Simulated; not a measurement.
# A GaN/AlN heterostructure: alignment and tunnelling, part 2 of 5

Aim: the band alignment of GaN/AlN and what a thin layer of the second crystal passes. The lead is GaN wurtzite(0001) and the layer set into it AlN wurtzite(0001), on a common net of side 3.22 Å (+0.0 % and +2.9 % against typed lattice constants near PBE's). Layer spacings come from each crystal relaxed along the normal on that net, and the joins take bond lengths estimated from both crystals. The first steps treat the bulk crystals alone.

PBE DFT, plane waves, PAW files (the session's first sound run).

So far. Step 3 (Band edges, strain 0, crystal GaN wurtzite(0001)): The searched edges give 1.71 eV, as on the mesh.

### 4. Relaxing along the normal, strain 0.0288, crystal AlN wurtzite(0001)

System of this step: AlN. It takes space group P6_3mc (No. 186, hexagonal). Conventional cell: a = 3.220 Å, b = 3.220 Å, c = 4.919 Å, α = 90.00°, β = 90.00°, γ = 120.00°. Nearest to Al lie 4 N at 1.88 to 1.95 Å. Nearest to N lie 4 Al at 1.88 to 1.95 Å. Farther neighbours and most contacts between anions are not listed.

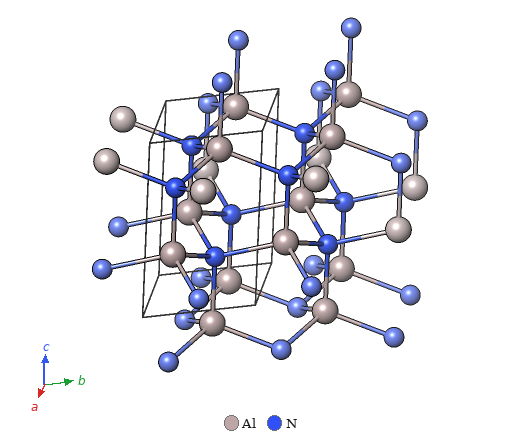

The cell of this step (aluminium light grey, nitrogen blue). 2×2×1 cells are drawn. Some periodic images of atoms are drawn too.

The crystal is held to the common net and relaxed along the normal.

Contents of input.yaml:

```yaml
crystal:
  lattice:
    - [3.22, 0.0, 0.0]
    - [-1.61, 2.7886018002, 0.0]
    - [0.0, 0.0, 4.9189584665]
  atoms:
    - { symbol: Al, position: [0.3333333333, 0.6666666667, 0.0] }
    - { symbol: "N", position: [0.3333333333, 0.6666666667, 0.382] }
    - { symbol: Al, position: [0.6666666667, 0.3333333333, 0.5] }
    - { symbol: "N", position: [0.6666666667, 0.3333333333, 0.882] }
kpoints:
  mp_grid: { grid: [8, 8, 6] }
scf:
  occupations: { method: fixed }
  max_iter: 120
hamiltonian:
  xc: pbe
output: {}
relax:
  f_tol: 0.01
  max_steps: 40
  cell: { fix: [a, b, angles] }
```

Run with:

```sh
$ dft run input.yaml --threads 4 --pin off --max-ram 16384MiB --backend cpu --events-out ev --progress --plain --runs-dir out
```

Numbers of over 12 decimals in the logs are rounded to 6 here.

What it wrote:

```text
[...]
Crystal: 4 atoms, lattice volume = 44.169 Å³
Basis set: ecut = 420 eV, 881 PW (Γ), exchange–correlation on 48×48×72 points (8 copies of the dense FFT grid, shifted against one another)
Bands: 12, of which v1, the nominal top of the filled ones, is band 8 counted from 1 (7 counted from 0)
Symmetry: 12 space group operations
[...]
k-points: 40 of 384 (time reversal used)
[...]
SCF iter   1: F=—  HF=-1848.398419 eV  |F-HF|=—  |Δ(HF+E_count)|=         —  Δρ=9.55e-4  dr2=1.32e-4  ethr=1.77e-3  ⟨swp⟩=5.0  Hψ=2657  notcnv=0  defer=66
[...]
SCF iter   6: F=-1848.398560 eV  HF=-1848.398560 eV  |F-HF|=8.50e-11  |Δ(HF+E_count)|=   1.39e-8  Δρ=4.68e-7  dr2=4.17e-11  ethr=4.09e-11  ⟨swp⟩=1.3  Hψ=1440  notcnv=0
SCF 1 converged in 6 iterations: F = -1848.398560 eV  dr2 = 4.17e-11
[...]
relax step   1: F+E_penalty+E_count = -1848.39855961 eV  Δ(F+E_penalty+E_count) = +0.000e0 eV  max|allowed force component| = 4.831e-1 eV/Å  Δτ_max = 0.0000 Å  P = -6.469 GPa  Ω = 44.169 Å³  fix = [a, b, alpha, beta, gamma]  reactions: a -12.121, b -12.121 GPa  (6 SCF iters, dr2 threshold 1.00e-7 eV, accepted)
Crystal: 4 atoms, lattice volume = 44.246 Å³
[...]
SCF iter   4: F=-1848.407153 eV  HF=-1848.407153 eV  |F-HF|=2.11e-8  |Δ(HF+E_count)|=   2.97e-6  Δρ=4.68e-5  dr2=3.58e-7  ethr=2.50e-9  ⟨swp⟩=3.0  Hψ=1893  notcnv=0
SCF 2 converged in 4 iterations: F = -1848.407153 eV  dr2 = 3.58e-7
relax step   2: F+E_penalty+E_count = -1848.40715300 eV  Δ(F+E_penalty+E_count) = -8.593e-3 eV  max|allowed force component| = 3.456e-1 eV/Å  Δτ_max = 0.0042 Å  P = -6.957 GPa  Ω = 44.246 Å³  energy of the carried Pulay correction = -2.236e-4 eV  fix = [a, b, alpha, beta, gamma]  reactions: a -12.002, b -12.002 GPa  (4 SCF iters, dr2 threshold 4.00e-7 eV, accepted)
Crystal: 4 atoms, lattice volume = 44.273 Å³
[...]
SCF iter   5: F=-1848.416899 eV  HF=-1848.416899 eV  |F-HF|=7.24e-8  |Δ(HF+E_count)|=   4.60e-7  Δρ=2.78e-5  dr2=2.23e-7  ethr=2.50e-9  ⟨swp⟩=2.0  Hψ=1691  notcnv=0
SCF 3 converged in 5 iterations: F = -1848.416899 eV  dr2 = 2.23e-7
relax step   3: F+E_penalty+E_count = -1848.41689888 eV  Δ(F+E_penalty+E_count) = -9.746e-3 eV  max|allowed force component| = 3.468e-2 eV/Å  Δτ_max = 0.0128 Å  P = -7.475 GPa  Ω = 44.273 Å³  energy of the carried Pulay correction = -3.030e-4 eV  fix = [a, b, alpha, beta, gamma]  reactions: a -11.379, b -11.379 GPa  (5 SCF iters, dr2 threshold 4.00e-7 eV, accepted)
[...]
relax step   4: F+E_penalty+E_count = -1848.41699194 eV  Δ(F+E_penalty+E_count) = -9.307e-5 eV  max|allowed force component| = 2.996e-3 eV/Å  Δτ_max = 0.0014 Å  P = -7.535 GPa  Ω = 44.280 Å³  energy of the carried Pulay correction = -3.217e-4 eV  fix = [a, b, alpha, beta, gamma]  reactions: a -11.315, b -11.315 GPa  (4 SCF iters, dr2 threshold 2.78e-7 eV, accepted)
[...]
relax step   5: F+E_penalty+E_count = -1848.41728933 eV  Δ(F+E_penalty+E_count) = -2.974e-4 eV  max|allowed force component| = 2.910e-3 eV/Å  Δτ_max = 0.0000 Å  P = -7.519 GPa  Ω = 44.280 Å³  fix = [a, b, alpha, beta, gamma]  reactions: a -11.309, b -11.309 GPa  stress off target by 6.06e-2 GPa on what of the cell is left free  SCF on the basis re-selected at this cell (its energy is not comparable with the rows above)  (5 SCF iters)
[...]
relax step   6: F+E_penalty+E_count = -1848.41727264 eV  Δ(F+E_penalty+E_count) = +1.669e-5 eV  max|allowed force component| = 6.308e-5 eV/Å  Δτ_max = 0.0001 Å  P = -7.543 GPa  Ω = 44.286 Å³  energy of the carried Pulay correction = -1.812e-5 eV  fix = [a, b, alpha, beta, gamma]  reactions: a -11.313, b -11.313 GPa  (4 SCF iters, dr2 threshold 9.18e-9 eV, accepted)
[...]
SCF iter   4: F=-1848.417288 eV  HF=-1848.417288 eV  |F-HF|=3.64e-12  |Δ(HF+E_count)|=  5.07e-10  Δρ=1.57e-7  dr2=3.45e-12  ethr=1.00e-12  ⟨swp⟩=2.3  Hψ=1761  notcnv=0
SCF 7 converged in 4 iterations: F = -1848.417288 eV  dr2 = 3.45e-12
relax step   7: F+E_penalty+E_count = -1848.41728795 eV  Δ(F+E_penalty+E_count) = -1.531e-5 eV  max|allowed force component| = 5.615e-5 eV/Å  Δτ_max = 0.0000 Å  P = -7.543 GPa  Ω = 44.286 Å³  fix = [a, b, alpha, beta, gamma]  reactions: a -11.313, b -11.313 GPa  stress off target by 1.71e-3 GPa on what of the cell is left free  SCF on the basis re-selected at this cell (its energy is not comparable with the rows above)  (4 SCF iters)
[...]
SCF converged after 4 iterations
Free energy (F): -1848.417288 eV
[...]
Internal energy: -1848.417288 eV  (E = F + TS)
E sigma→0 (E₀):  -1848.417288 eV
Fermi energy:    6.784317 eV
[...]
--- Forces (eV/Å), atoms counted from 1 ---
  atom   1  Al    -0.00000000    -0.00000000    -0.00005895
  atom   2  N     -0.00000000     0.00000000     0.00005334
  atom   3  Al     0.00000000     0.00000000    -0.00005895
  atom   4  N      0.00000000    -0.00000000     0.00005334
  max |Σ_I F_I| component: 1.12e-5 eV/Å
--- Stress (GPa, compression-positive) ---
      -11.313053      -0.000000       0.000000
        0.000000     -11.313053       0.000000
        0.000000       0.000000      -0.001708
  P = ⅓ Tr σ = -7.5426 GPa (-75.426 kbar)
--- Relaxed structure (5 steps of the walk, 5 accepted, 2 SCFs on fresh bases) ---
[...]
cell:  # Å, volume = 44.2859 Å³
    - [3.220000, 0, 0.0]
    - [-1.610000, 2.788602, 0.0]
    - [0.0, 0.0, 4.932003]
  atoms:
    - { symbol: Al, position: [0.333333, 0.666667, -0.00373539] }
    - { symbol: N, position: [0.333333, 0.666667, 0.385735] }
    - { symbol: Al, position: [0.666667, 0.333333, 0.496265] }
    - { symbol: N, position: [0.666667, 0.333333, 0.885735] }
```

The job ended after 3.3 s (4 threads of Arm Neoverse V1, shared host; peak memory 0.32 GiB; 12 s of CPU time).

Relaxation path:

```
step  energy less that of the first step (eV)  largest force component (eV/Å)  pressure (GPa)  volume (Å³)
   1                                   0.0000                          0.4831           -6.47        44.17
   2                                  -0.0086                          0.3456           -6.96        44.25
   3                                  -0.0183                          0.0347           -7.48        44.27
   4                                  -0.0184                          0.0030           -7.53        44.28
  5*                                  -0.0187                          0.0029           -7.52        44.28
   6                                  -0.0187                          0.0001           -7.54        44.29
  7*                                  -0.0187                          0.0001           -7.54        44.29
```

Relaxation steps marked * repeat the geometry before them on a plane-wave basis chosen anew for their cell, so energy and pressure can jump there.

Forces are held to the 12 operations that the run works with; a distortion that breaks them can't arise in this run.

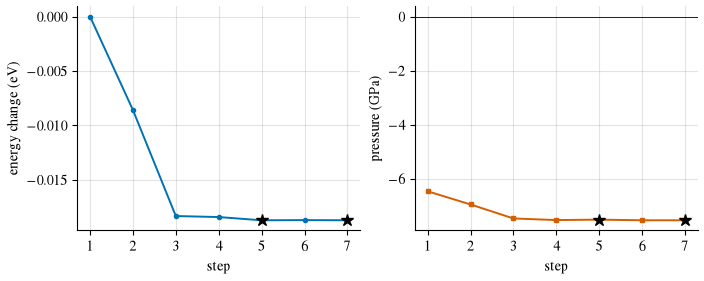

Energy and pressure along the relaxation. Stars mark steps on a basis chosen anew.

```csv
"conventional cell, symmetrised",before,after,change
a (Å),3.220,3.220,+0.0 %
b (Å),3.220,3.220,+0.0 %
c (Å),4.919,4.932,+0.3 %
volume (Å³/atom),11.04,11.07,+0.3 %
```

The atoms that moved most (Å, as changes of fractional coordinates times the final cell):

| atom | dx | dy | dz | length |
| --- | --- | --- | --- | --- |
| N2 | 0.000 | 0.000 | 0.018 | 0.018 |
| Al1 | 0.000 | 0.000 | -0.018 | 0.018 |
| Al3 | 0.000 | 0.000 | -0.018 | 0.018 |
| N4 | 0.000 | 0.000 | 0.018 | 0.018 |

The relaxed structure:

```cif
data_structure
_symmetry_space_group_name_H-M 'P 1'
_symmetry_Int_Tables_number 1
_cell_length_a 3.2200
_cell_length_b 3.2200
_cell_length_c 4.9320
_cell_angle_alpha 90.000
_cell_angle_beta 90.000
_cell_angle_gamma 120.000
_cell_volume 44.29
loop_
_atom_site_label
_atom_site_type_symbol
_atom_site_fract_x
_atom_site_fract_y
_atom_site_fract_z
_atom_site_occupancy
Al1 Al 0.33333 0.66667 0.99626 1
N2 N 0.33333 0.66667 0.38574 1
Al3 Al 0.66667 0.33333 0.49626 1
N4 N 0.66667 0.33333 0.88574 1
```

Numbers from this step:

```
free energy  : -1848.4173 eV
Fermi energy : 6.784 eV
pressure     : -7.543 GPa
```

The relaxation ends with a largest force component of 5.6e-5 eV/Å.

### 5. Band edges, strain 0.0288, crystal AlN wurtzite(0001)

The band edges of the next crystal.

Contents of input.yaml:

```yaml
crystal:
  lattice:
    - [3.22, 0.0, 0.0]
    - [-1.61, 2.7886018002, 0.0]
    - [0.0, 0.0, 4.9320034759]
  atoms:
    - { symbol: Al, position: [0.3333333333, 0.6666666667, -0.0037353949] }
    - { symbol: "N", position: [0.3333333333, 0.6666666667, 0.3857353949] }
    - { symbol: Al, position: [0.6666666667, 0.3333333333, 0.4962646051] }
    - { symbol: "N", position: [0.6666666667, 0.3333333333, 0.8857353949] }
kpoints:
  mp_grid: { grid: [12, 12, 6] }
  band_path: { path: [VBM, CBM], npoints: 24 }
scf:
  occupations: { method: fixed }
  max_iter: 120
hamiltonian:
  xc: pbe
output:
  eigenvalues: true
checkpoint:
  write: AlN.run
  compress: false
  write_wavefunctions: false
```

What it wrote:

```text
[...]
Crystal: 4 atoms, lattice volume = 44.286 Å³
Basis set: ecut = 420 eV, 881 PW (Γ)
Bands: 12, of which v1, the nominal top of the filled ones, is band 8 counted from 1 (7 counted from 0)
Symmetry: 12 space group operations
[...]
k-points: 76 of 864 (time reversal used)
[...]
SCF iter   1: F=—  HF=-1848.417220 eV  |F-HF|=—  |Δ(HF+E_count)|=         —  Δρ=9.58e-4  dr2=1.38e-4  ethr=1.77e-3  ⟨swp⟩=5.1  Hψ=5059  notcnv=0  defer=121
[...]
SCF iter   6: F=-1848.417589 eV  HF=-1848.417589 eV  |F-HF|=1.74e-10  |Δ(HF+E_count)|=   1.23e-8  Δρ=6.51e-7  dr2=8.86e-11  ethr=3.72e-11  ⟨swp⟩=3.7  Hψ=4944  notcnv=0
SCF 1 converged in 6 iterations: F = -1848.417589 eV  dr2 = 8.86e-11
[...]
SCF converged after 6 iterations
Free energy (F): -1848.417589 eV
[...]
Internal energy: -1848.417589 eV  (E = F + TS)
E sigma→0 (E₀):  -1848.417589 eV
Fermi energy:    6.784214 eV
[...]
--- Band table (eV; the first three rows and the last of 76) ---
  k-point 0: bands = [... 4 lower, 5.5088, 6.2712, 6.2712, 6.7842, 10.2541, 12.3362, 16.8823, 16.8823]
  k-point 1: bands = [... 4 lower, 5.5566, 6.1715, 6.2168, 6.2168, 10.7629, 12.4325, 16.7931, 16.8461]
  k-point 2: bands = [... 4 lower, 5.6899, 5.6899, 6.0715, 6.0715, 11.6893, 12.5873, 16.4600, 16.8941]
  k-point 75: bands = [... 4 lower, 2.9127, 2.9127, 5.9675, 5.9675, 13.9749, 13.9749, 14.2040, 14.2040]
```

The job ended after 1.9 s (4 threads; peak memory 0.33 GiB).

Numbers from this step:

```yaml
free_energy: -1848.4176 eV
gap_on_the_k_mesh: 3.470 eV
gap_on_path: 3.470 eV, by band count; negative where bands overlap
```

Levels at VBM (eV): -5.81, -1.28, -1.28, -0.51, -0.51, 0.00, 3.47, 5.55.

The searched edges give 3.47 eV, as on the mesh.

### 6. Transmission through the layer, stack GaN 16 / AlN 4, barrier thickness 4.95 Å

This step: PBE DFT, plane waves, PAW files; ballistic transmission by layer matching, the first crystal as both leads.

System of this step: GaN (16) / AlN (4). The cell holds 20 atoms: 10 N, 8 Ga and 2 Al. Cell: a = 3.220 Å, b = 3.220 Å, c = 25.898 Å, α = 90.0°, β = 90.0°, γ = 120.0°. Regions: 0: GaN, 16 atoms (8 N and 8 Ga); 1: AlN, 4 atoms (2 N and 2 Al). The structure's axis is c.

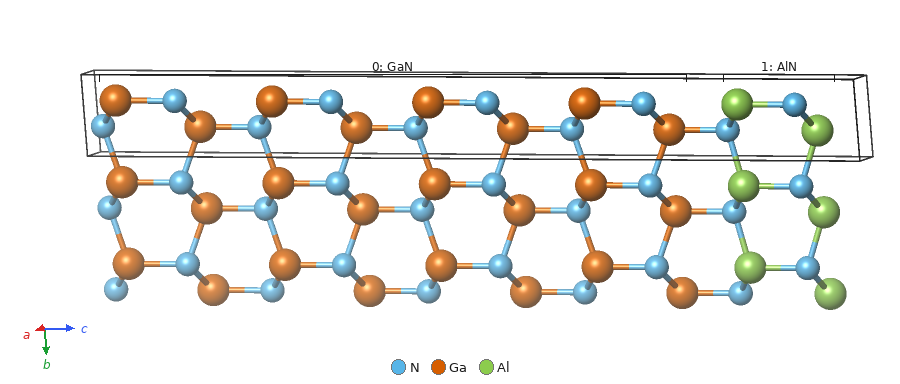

The cell of this step (nitrogen blue, gallium orange, aluminium green). 1×3×1 cells are drawn.

The layer is set into the first crystal, whose middle serves as both leads. T(E) is solved over a window about the lead's gap, at the wavevectors (0, 0).

Contents of input.yaml:

```yaml
crystal:
  lattice:
    - [3.22, 0.0, 0.0]
    - [-1.61, 2.7886018002, 0.0]
    - [0.0, 0.0, 25.8975478711]
  atoms:
    - { symbol: "N", position: [0.3333333333, 0.6666666667, 0.0] }
    - { symbol: Ga, position: [0.6666666667, 0.3333333333, 0.0249100618] }
    - { symbol: "N", position: [0.6666666667, 0.3333333333, 0.1011946406] }
    - { symbol: Ga, position: [0.3333333333, 0.6666666667, 0.1261047024] }
    - { symbol: "N", position: [0.3333333333, 0.6666666667, 0.2023892812] }
    - { symbol: Ga, position: [0.6666666667, 0.3333333333, 0.2272993431] }
    - { symbol: "N", position: [0.6666666667, 0.3333333333, 0.3035839218] }
    - { symbol: Ga, position: [0.3333333333, 0.6666666667, 0.3284939837] }
    - { symbol: "N", position: [0.3333333333, 0.6666666667, 0.4047785624] }
    - { symbol: Ga, position: [0.6666666667, 0.3333333333, 0.4296886243] }
    - { symbol: "N", position: [0.6666666667, 0.3333333333, 0.505973203] }
    - { symbol: Ga, position: [0.3333333333, 0.6666666667, 0.5308832649] }
    - { symbol: "N", position: [0.3333333333, 0.6666666667, 0.6071678436] }
    - { symbol: Ga, position: [0.6666666667, 0.3333333333, 0.6320779055] }
    - { symbol: "N", position: [0.6666666667, 0.3333333333, 0.7083624842] }
    - { symbol: Ga, position: [0.3333333333, 0.6666666667, 0.7332725461] }
    - { symbol: "N", position: [0.3333333333, 0.6666666667, 0.8086938724] }
    - { symbol: Al, position: [0.6666666667, 0.3333333333, 0.829743373] }
    - { symbol: "N", position: [0.6666666667, 0.3333333333, 0.90391531] }
    - { symbol: Al, position: [0.3333333333, 0.6666666667, 0.9249648106] }
kpoints:
  mp_grid: { grid: [12, 12, 1] }
scf:
  occupations: { method: fixed }
  max_iter: 120
hamiltonian:
  xc: pbe
output:
  eigenvalues: true
  transmission:
    leads: [[6, 10]]
    kpoints: [[0.0, 0.0]]
    e_range: [-1.5, 3.7]
    de: 0.07
  write_potential: true
  write_density: true
  volumetric_format: npy
```

What it wrote:

```text
[...]
Crystal: 20 atoms, lattice volume = 232.542 Å³
Basis set: ecut = 420 eV, 4635 PW (Γ)
Bands: 100, of which v1, the nominal top of the filled ones, is band 80 counted from 1 (79 counted from 0)
Symmetry: 6 space group operations
[...]
k-points: 19 of 144 (time reversal used)
[...]
SCF iter   1: F=—  HF=-35191.715720 eV  |F-HF|=—  |Δ(HF+E_count)|=         —  Δρ=1.19e-3  dr2=1.94e-2  ethr=1.77e-3  ⟨swp⟩=4.9  Hψ=5918  notcnv=0  defer=320
[...]
SCF iter   8: F=-35191.713484 eV  HF=-35191.713484 eV  |F-HF|=1.48e-9  |Δ(HF+E_count)|=   3.44e-8  Δρ=2.69e-6  dr2=1.77e-8  ethr=6.25e-11  ⟨swp⟩=11.4  Hψ=7301  notcnv=0
SCF 1 converged in 8 iterations: F = -35191.713484 eV  dr2 = 1.77e-8
[...]
transmission: 7 of 34 steps passed
transmission: 15 of 34 steps passed
[...]
transmission: 34 of 34 steps passed
SCF converged after 8 iterations
Free energy (F): -35191.713484 eV
[...]
Internal energy: -35191.713484 eV  (E = F + TS)
E sigma→0 (E₀):  -35191.713484 eV
Fermi energy:    9.048424 eV
[...]
--- Band table (eV; the first three rows and the last of 19) ---
  k-point 0: bands = [... 76 lower, 8.8174, 8.8174, 9.0484, 9.0484, 10.7094, 11.5286, 11.8242, 12.6056, ... 16 higher]
  k-point 1: bands = [... 76 lower, 8.6762, 8.7402, 8.7917, 8.9799, 11.2440, 11.8852, 12.1845, 12.9411, ... 16 higher]
  k-point 2: bands = [... 76 lower, 8.3334, 8.5315, 8.6218, 8.7888, 12.1118, 12.5480, 12.8632, 13.4830, ... 16 higher]
  k-point 18: bands = [... 76 lower, 7.2252, 7.2460, 7.5486, 7.5624, 13.8392, 14.3565, 14.5342, 14.9754, ... 16 higher]
--- Transmission ---
  basis      : 85 plane waves across, 34 finite elements along
  points     : 1, as listed
  energies   : 75 from -1.500000 to 3.680000 eV about the Fermi level, 0.070000 eV apart; the leads are filled to 0.830507 eV, and channels, transmission and decay are at 0.810000 eV
  crystal 0  : N2Ga2, at the sites [6, 10], period 5.2414 Å, over 20.97 Å; its Hamiltonian steps by up to 218.6 meV: too much for a lead, lay more layers or, if its atoms are ordered, name the step of that order
    offset         : up to 0.0000 Å between an atom of the period and one for which it stands
    channels       : 0.000000e0 a spin
    conductance    : none, the energies end too early or step too widely for 300 K: set another output.transmission.e_range or a lower de, or, where they end at an eighth of basis.ecutwfc, a higher one
    slowest decay  : 0.1233 /Å at (0.0000, 0.0000)
  junction   : crystal 0 to crystal 0, 11.79 to 32.45 Å
    transmission   : 0.000000e0 a spin
[...]
```

Elapsed: 17 s, on 4 threads; peak memory 0.92 GiB.

The run converged, but its result is set aside: the leads' potential steps by 219 meV from one period to the next, far too much for a lead.

(Part 2 of 5 ends here.)

[Logs are printed without paths, hosts, clocks, repeated set-up lines and the standing remarks that a program may print on its own settings, such as how far it seeks lower states.]

[Hosts, paths, dates, database ids (printed as entryN), source tags and the programs' standing remarks are cut or masked in the printed files.]
